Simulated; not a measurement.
Run report: MoCl4O, single-point calculation

MoCl4O, SMILES O=[Mo](Cl)(Cl)(Cl)Cl, computed with HF/def2-SVP, RHF, core potentials def2-SVP.

The geometry was optimised with wB97X-V/def2-SVP.

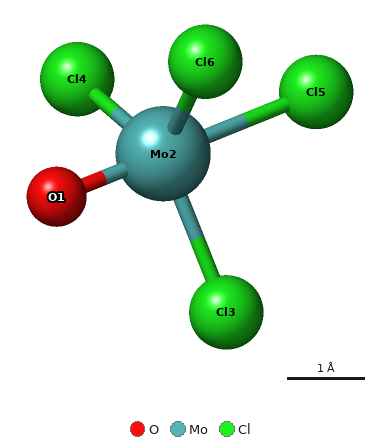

Fig. 1: The structure as given in the input (ball-and-stick view, seen at a tilt; atoms are numbered from 1 in the order of the input). Sticks mark near contacts.

**The input**
```yaml
crystal:
  periodic: [false, false, false]
  atoms:
    - {symbol: O, position_ang: [-0.642411, -1.541614, 0.734247]}
    - {symbol: Mo, position_ang: [-0.060055, -0.144167, 0.068503]}
    - {symbol: Cl, position_ang: [2.071668, -0.761683, 0.386456]}
    - {symbol: Cl, position_ang: [-1.054419, -0.547499, -1.899925]}
    - {symbol: Cl, position_ang: [0.776366, 1.863377, -0.886218]}
    - {symbol: Cl, position_ang: [-1.091159, 1.131587, 1.596928]}
basis:
  gaussian: {orbitals: def2-SVP}
magnetization: {spin_polarized: false}
hamiltonian: {xc: hf}
```

Machine: 8 threads of Arm Neoverse V1, 24 GiB of memory available, shared host.

Launched with:
```bash
dft run job.yaml --threads 8 --pin off --max-ram 17400MiB --events-out events.jsonl --progress --plain --runs-dir runs
```

**Output**
```
Functional definition: HF
  name "HF"
  exchange = exact_x
  correlation = 0
1095 factors; integrals over basis functions are off by at most 5.6e-4 eV
mean field evaluation 1: about -53859.4008 eV, gradient 7.4e1 eV
mean field evaluation 2: about -53859.9480 eV, gradient 7.5e1 eV
mean field evaluation 4: about -53872.6588 eV, gradient 1.0e1 eV
mean field evaluation 8: about -53872.9702 eV, gradient 1.2e0 eV
mean field evaluation 16: about -53838.2399 eV, gradient 5.4e1 eV
mean field -53872.98171070 eV, -1979.7955614497 hartree, gradient 5.7e-5 eV, S^2 0.000000; 1 other end points of the search recorded, 0 dependent functions left out
reference -53872.98171070 eV, -1979.7955614497 hartree; 45, 45 occupied and 72, 72 virtual orbitals, 1095 factors
Total energy: -53872.98171070 eV, -1979.7955614497 hartree
```

**Results in brief**

| quantity | value |
| --- | --- |
| outcome | converged |
| total energy | −1979.795561 hartree |
| basis functions | 117 |
| SCF solution under orbital rotations | stable |
| wall time | 0.68 s (CPU time 4 s) |
| peak memory | 0.3 GiB |
